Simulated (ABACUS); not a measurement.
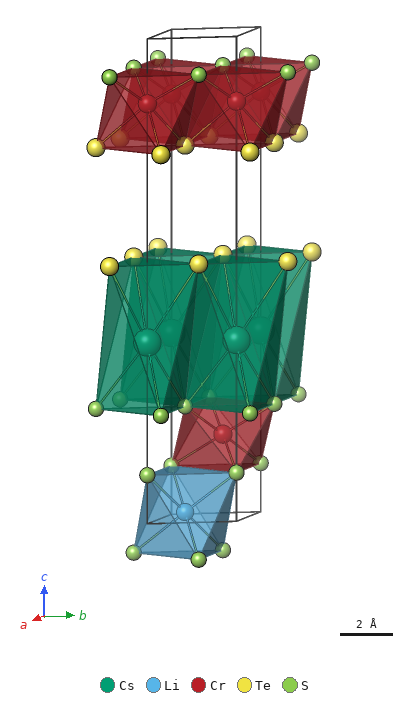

Figure 1. The input geometry (polyhedral view of the cell of the calculation, seen slightly off an axis; polyhedra are completed across the faces of the cell). An atom can appear more than once, as a periodic image.

## CsLiCr2Te2S3: band-structure run (part 1 of 4)

CsLiCr2Te2S3 (P3m1, 9 atoms in the cell), computed with Kohn-Sham DFT of a periodic cell, LDA, GBRV ultrasoft 1.5 LDA (ABACUS 3.10.1).

The structure was built on a prototype by a generator; it need not be a known phase. The run did not end well.

Input:
```
INPUT_PARAMETERS
suffix              CsLiCr2Te2S3
calculation         scf
basis_type          pw
pseudo_dir          ./
symmetry            1
dft_functional      pz
ecutwfc             40
pseudo_rcut         10
nspin               2
nbands              51
ks_solver           dav
smearing_method     fd
smearing_sigma      0.00367493
scf_thr             1e-08
scf_nmax            100
mixing_type         broyden
mixing_beta         0.4
cal_force           1
cal_stress          1
ecutrho             320
out_chg             1
kpar                4
```

File STRU:
```
ATOMIC_SPECIES
Cs 132.9055 cs_lda_v1.uspp.F.UPF
Li 6.9400 li_lda_v1.4.uspp.F.UPF
Cr 51.9961 cr_lda_v1.5.uspp.F.UPF
Te 127.6000 te_lda_v1.uspp.F.UPF
S 32.0600 s_lda_v1.4.uspp.F.UPF

LATTICE_CONSTANT
1.8897261246

LATTICE_VECTORS
3.6035800000 0.0000000000 0.0000000000
-1.8017900000 3.1207900000 0.0000000000
0.0000000000 0.0000000000 19.0665100000

ATOMIC_POSITIONS
Direct

Cs
0.0
1
0.0000000000 0.0000000000 0.3739900000 1 1 1 mag 0

Li
0.0
1
0.6666700000 0.3333300000 0.0160700000 1 1 1 mag 0

Cr
0.0
2
0.0000000000 0.0000000000 0.8663700000 1 1 1 mag 3
0.3333300000 0.6666700000 0.1683300000 1 1 1 mag 3

Te
0.0
2
0.3333300000 0.6666700000 0.5389100000 1 1 1 mag 0
0.6666700000 0.3333300000 0.7727600000 1 1 1 mag 0

S
0.0
3
0.0000000000 0.0000000000 0.1003000000 1 1 1 mag 0
0.3333300000 0.6666700000 0.9292000000 1 1 1 mag 0
0.6666700000 0.3333300000 0.2340800000 1 1 1 mag 0
```

File KPT:
```
K_POINTS
0
Gamma
6 6 1 0 0 0
```

Command:
```bash
OMP_NUM_THREADS=1 mpirun -np 4 abacus > log
```

What the program printed:
```
ABACUS v3.10.1

               Atomic-orbital Based Ab-initio Computation at UStc

 ------------------------------------------------------------------------------------

 READING GENERAL INFORMATION
                           global_out_dir = OUT.CsLiCr2Te2S3/
                           global_in_card = INPUT
                               pseudo_dir = ./
                              orbital_dir =
                                    DSIZE = 4
                                    GSIZE = 1

 READING UNITCELL INFORMATION
                                    ntype = 5
                  lattice constant (Bohr) = 1.88973
              lattice constant (Angstrom) = 1

 READING ATOM TYPE 1
                               atom label = Cs
                      L=0, number of zeta = 1
                      L=1, number of zeta = 1
                      L=2, number of zeta = 1
             number of atom for this type = 1
               magnetization of element 1 = 0

 READING ATOM TYPE 2
                               atom label = Li
                      L=0, number of zeta = 1
                      L=1, number of zeta = 1
                      L=2, number of zeta = 1
             number of atom for this type = 1
               magnetization of element 2 = 0

 READING ATOM TYPE 3
                               atom label = Cr
                      L=0, number of zeta = 1
                      L=1, number of zeta = 1
                      L=2, number of zeta = 1
             number of atom for this type = 2
               magnetization of element 3 = 3

 READING ATOM TYPE 4
                               atom label = Te
                      L=0, number of zeta = 1
                      L=1, number of zeta = 1
                      L=2, number of zeta = 1
             number of atom for this type = 2
               magnetization of element 4 = 0

 READING ATOM TYPE 5
                               atom label = S
                      L=0, number of zeta = 1
                      L=1, number of zeta = 1
                      L=2, number of zeta = 1
             number of atom for this type = 3
               magnetization of element 5 = 0

                        TOTAL ATOM NUMBER = 9
DIRECT COORDINATES
    atom                   x                   y                   z     mag                  vx                  vy                  vz
taud_Cs1            0.0000000000        0.0000000000        0.3739900000  0.0000        0.0000000000        0.0000000000        0.0000000000
taud_Li1            0.6666700000        0.3333300000        0.0160700000  0.0000        0.0000000000        0.0000000000        0.0000000000
taud_Cr1            0.0000000000        0.0000000000        0.8663700000  3.0000        0.0000000000        0.0000000000        0.0000000000
taud_Cr2            0.3333300000        0.6666700000        0.1683300000  3.0000        0.0000000000        0.0000000000        0.0000000000
taud_Te1            0.3333300000        0.6666700000        0.5389100000  0.0000        0.0000000000        0.0000000000        0.0000000000
taud_Te2            0.6666700000        0.3333300000        0.7727600000  0.0000        0.0000000000        0.0000000000        0.0000000000
taud_S1            0.0000000000        0.0000000000        0.1003000000  0.0000        0.0000000000        0.0000000000        0.0000000000
taud_S2            0.3333300000        0.6666700000        0.9292000000  0.0000        0.0000000000        0.0000000000        0.0000000000
taud_S3            0.6666700000        0.3333300000        0.2340800000  0.0000        0.0000000000        0.0000000000        0.0000000000

                          Volume (Bohr^3) = 1446.99
                             Volume (A^3) = 214.422

 Lattice vectors: (Cartesian coordinate: in unit of a_0)
             +3.60358                  +0                  +0
             -1.80179            +3.12079                  +0
                   +0                  +0            +19.0665
 Reciprocal vectors: (Cartesian coordinate: in unit of 2 pi/a_0)
            +0.277502           +0.160216                  -0
                   -0           +0.320432                  -0
                   +0                  -0           +0.052448
 The esolver type has been set to : ksdft_pw

                PAO radial cut off (Bohr) = 10

 Read in pseudopotential file is cs_lda_v1.uspp.F.UPF
                     pseudopotential type = US
          exchange-correlation functional = PZ
                 nonlocal core correction = 1
                        valence electrons = 9
                                     lmax = 2
                           number of zeta = 5
                     number of projectors = 6
                           L of projector = 0
                           L of projector = 0
                           L of projector = 1
                           L of projector = 1
                           L of projector = 2
                           L of projector = 2
                PAO radial cut off (Bohr) = 10

 Read in pseudopotential file is li_lda_v1.4.uspp.F.UPF
                     pseudopotential type = US
          exchange-correlation functional = PZ
                 nonlocal core correction = 0
                        valence electrons = 3
                                     lmax = 1
                           number of zeta = 3
                     number of projectors = 5
                           L of projector = 0
                           L of projector = 0
                           L of projector = 0
                           L of projector = 1
                           L of projector = 1
                PAO radial cut off (Bohr) = 10

 Read in pseudopotential file is cr_lda_v1.5.uspp.F.UPF
                     pseudopotential type = US
          exchange-correlation functional = PZ
                 nonlocal core correction = 1
                        valence electrons = 14
                                     lmax = 2
                           number of zeta = 4
                     number of projectors = 6
                           L of projector = 0
                           L of projector = 0
                           L of projector = 1
                           L of projector = 1
                           L of projector = 2
                           L of projector = 2
                PAO radial cut off (Bohr) = 10

 Read in pseudopotential file is te_lda_v1.uspp.F.UPF
                     pseudopotential type = US
          exchange-correlation functional = PZ
                 nonlocal core correction = 1
                        valence electrons = 6
                                     lmax = 2
                           number of zeta = 2
                     number of projectors = 5
                           L of projector = 0
                           L of projector = 0
                           L of projector = 1
                           L of projector = 1
                           L of projector = 2
                PAO radial cut off (Bohr) = 10

 Read in pseudopotential file is s_lda_v1.4.uspp.F.UPF
                     pseudopotential type = US
          exchange-correlation functional = PZ
                 nonlocal core correction = 1
                        valence electrons = 6
                                     lmax = 2
                           number of zeta = 2
                     number of projectors = 6
                           L of projector = 0
                           L of projector = 0
                           L of projector = 1
                           L of projector = 1
                           L of projector = 2
                           L of projector = 2
     initial pseudo atomic orbital number = 58
 The readin total magnetization is 6

 SETUP THE ELECTRONS NUMBER
            electron number of element Cs = 9
      total electron number of element Cs = 9
            electron number of element Li = 3
      total electron number of element Li = 3
            electron number of element Cr = 14
      total electron number of element Cr = 28
            electron number of element Te = 6
      total electron number of element Te = 12
             electron number of element S = 6
       total electron number of element S = 18
            AUTOSET number of electrons:  = 70
                           occupied bands = 35
                                   NBANDS = 51
                                   NLOCAL = 81

%%%%%%%%%%%%%%%%%%%%%%%%%%%%%%%%%%%%%%%%%%%%%%%%%%%%%%%%%%%%%%%%%%%%%%%%%%%%%%%%%%%%%%%%%%%%%%%%%%%%%%%%%%
 Warning: the number of valence electrons in pseudopotential > 1 for Cs: [Xe] 6s1
 Warning: the number of valence electrons in pseudopotential > 1 for Li: [He] 2s1
 Warning: the number of valence electrons in pseudopotential > 6 for Cr: [Ar] 3d5 4s1
 Pseudopotentials with additional electrons can yield (more) accurate outcomes, but may be less efficient.
 If you're confident that your chosen pseudopotential is appropriate, you can safely ignore this warning.
%%%%%%%%%%%%%%%%%%%%%%%%%%%%%%%%%%%%%%%%%%%%%%%%%%%%%%%%%%%%%%%%%%%%%%%%%%%%%%%%%%%%%%%%%%%%%%%%%%%%%%%%%%

 SETUP THE PLANE WAVE BASIS
 energy cutoff for charge/potential (unit:Ry) = 160
            fft grid for charge/potential = [ 27, 27, 150 ]
                        fft grid division = [ 1, 1, 1 ]
        big fft grid for charge/potential = [ 40, 40, 216 ]
                                     nbxx = 345600
                                     nrxx = 109350

 SETUP PLANE WAVES FOR CHARGE/POTENTIAL
                    number of plane waves = 49555
                         number of sticks = 511

 PARALLEL PW FOR CHARGE/POTENTIAL
     PROC   COLUMNS(POT)             PW
        1            511          49555
 --------------- sum -------------------
        1            511          49555
                            number of |g| = 6811
                                  max |g| = 14.4588
                                  min |g| = 0

 energy cutoff for dense charge/potential (unit:Ry) = 320
      fft grid for dense charge/potential = [ 40, 40, 216 ]
                                     nrxx = 345600

 SETUP PLANE WAVES FOR dense CHARGE/POTENTIAL
                    number of plane waves = 140023
                         number of sticks = 1027

 PARALLEL PW FOR dense CHARGE/POTENTIAL
     PROC   COLUMNS(POT)             PW
        1           1027         140023
 --------------- sum -------------------
        1           1027         140023
                            number of |g| = 18728
                                  max |g| = 28.9322
                                  min |g| = 0

----------- Double Check Mixing Parameters Begin ------------
mixing_type: broyden
mixing_beta: 0.4
mixing_gg0: 1
mixing_gg0_min: 0.1
mixing_beta_mag: 1.6
mixing_gg0_mag: 0
mixing_ndim: 8
----------- Double Check Mixing Parameters End ------------

 LATTICE VECTORS: (CARTESIAN COORDINATE: IN UNIT OF A0)
             +3.60358                  +0                  +0
             -1.80179            +3.12079                  +0
                   +0                  +0            +19.0665
                       right hand lattice = 1
                                   NORM_A = 3.60358
                                   NORM_B = 3.60358
                                   NORM_C = 19.0665
                           ALPHA (DEGREE) = 90
                           BETA  (DEGREE) = 90
                           GAMMA (DEGREE) = 120

 The lattice vectors have been changed (STRU_SIMPLE.cif)

(for optimal symmetric configuration:)
                             BRAVAIS TYPE = 4
                     BRAVAIS LATTICE NAME = 04. Hexagonal cell
                                    ibrav = 4
                                    IBRAV = 4
                                  BRAVAIS = HEXAGONAL CELL
                       LATTICE CONSTANT A = 3.60358
                                C/A RATIO = 5.29099
Original cell was already a primitive cell.
                        ROTATION MATRICES = 24
              PURE POINT GROUP OPERATIONS = 2
                   SPACE GROUP OPERATIONS = 2
                                       C2 = 0
                                       C3 = 0
                                       C4 = 0
                                       C6 = 0
                                       S1 = 1
                                       S3 = 0
                                       S4 = 0
                                       S6 = 0
                              POINT GROUP = C_1h
                                       C2 = 0
                                       C3 = 0
                                       C4 = 0
                                       C6 = 0
                                       S1 = 1
                                       S3 = 0
                                       S4 = 0
                                       S6 = 0
               POINT GROUP IN SPACE GROUP = C_1h

 SETUP K-POINTS
                                    nspin = 2
                   Input type of k points = Monkhorst-Pack(Gamma)
                                   nkstot = 36
                       right hand lattice = 1
(for reciprocal lattice: )
                             BRAVAIS TYPE = 4
                     BRAVAIS LATTICE NAME = 04. Hexagonal cell
                                    ibrav = 4
                       right hand lattice = 1
(for k-lattice: )
                             BRAVAIS TYPE = 4
                     BRAVAIS LATTICE NAME = 04. Hexagonal cell
                                    ibrav = 4
                       right hand lattice = 1
                        ROTATION MATRICES = 24
                               nkstot_ibz = 13
K-POINTS REDUCTION ACCORDING TO SYMMETRY
     IBZ    DIRECT_X    DIRECT_Y    DIRECT_Z  WEIGHT  ibz2bz
       1  0.00000000  0.00000000  0.00000000  0.0278       0
       2  0.16666667  0.00000000  0.00000000  0.1111       1
       3  0.33333333  0.00000000  0.00000000  0.1111       2
       4  0.50000000  0.00000000  0.00000000  0.0556       3
       5  0.16666667  0.16666667  0.00000000  0.0556       7
       6  0.33333333  0.16666667  0.00000000  0.1111       8
       7  0.50000000  0.16666667  0.00000000  0.1111       9
       8 -0.16666667  0.33333333  0.00000000  0.1111      10
       9 -0.16666667  0.16666667  0.00000000  0.0556      11
      10  0.33333333  0.33333333  0.00000000  0.0556      14
      11  0.50000000  0.33333333  0.00000000  0.1111      15
      12 -0.33333333  0.33333333  0.00000000  0.0556      16
      13  0.50000000  0.50000000  0.00000000  0.0278      21

                               nkstot now = 13
[... K-POINTS DIRECT COORDINATES: 13 rows ...]

           k-point number in this process = 4
       minimum distributed K point number = 3
[... stars of the k points ...]
                             nks(nspin=2) = 8
                          nkstot(nspin=2) = 26

[... K-POINTS CARTESIAN COORDINATES: 8 rows ...]

[... K-POINTS DIRECT COORDINATES: 8 rows ...]

 SETUP PLANE WAVES FOR WAVE FUNCTIONS
     energy cutoff for wavefunc (unit:Ry) = 40
              fft grid for wave functions = [ 27, 27, 150 ]
                    number of plane waves = 7885
                         number of sticks = 151

 PARALLEL PW FOR WAVE FUNCTIONS
     PROC   COLUMNS(POT)             PW
        1            151           7885
 --------------- sum -------------------
        1            151           7885

 SETUP NONLOCAL PSEUDOPOTENTIALS IN PLANE WAVE BASIS
 Cs non-local projectors:
 projector 1 L=0
 projector 2 L=0
 projector 3 L=1
 projector 4 L=1
 projector 5 L=2
 projector 6 L=2
 Li non-local projectors:
 projector 1 L=0
 projector 2 L=0
 projector 3 L=0
 projector 4 L=1
 projector 5 L=1
 Cr non-local projectors:
 projector 1 L=0
 projector 2 L=0
 projector 3 L=1
 projector 4 L=1
 projector 5 L=2
 projector 6 L=2
 Te non-local projectors:
 projector 1 L=0
 projector 2 L=0
 projector 3 L=1
 projector 4 L=1
 projector 5 L=2
 S non-local projectors:
 projector 1 L=0
 projector 2 L=0
 projector 3 L=1
 projector 4 L=1
 projector 5 L=2
 projector 6 L=2
      TOTAL NUMBER OF NONLOCAL PROJECTORS = 143

 Init Non-Local PseudoPotential table :
 Init Non-Local-Pseudopotential done.

                                     npwx = 6214
```

Time and hardware: the LDA band structure behind this (9 atoms in its input) was stopped at its time limit after 23 min of wall time on 4 MPI ranks of AMD EPYC 7R43 (Zen 3). The host was shared with other jobs.
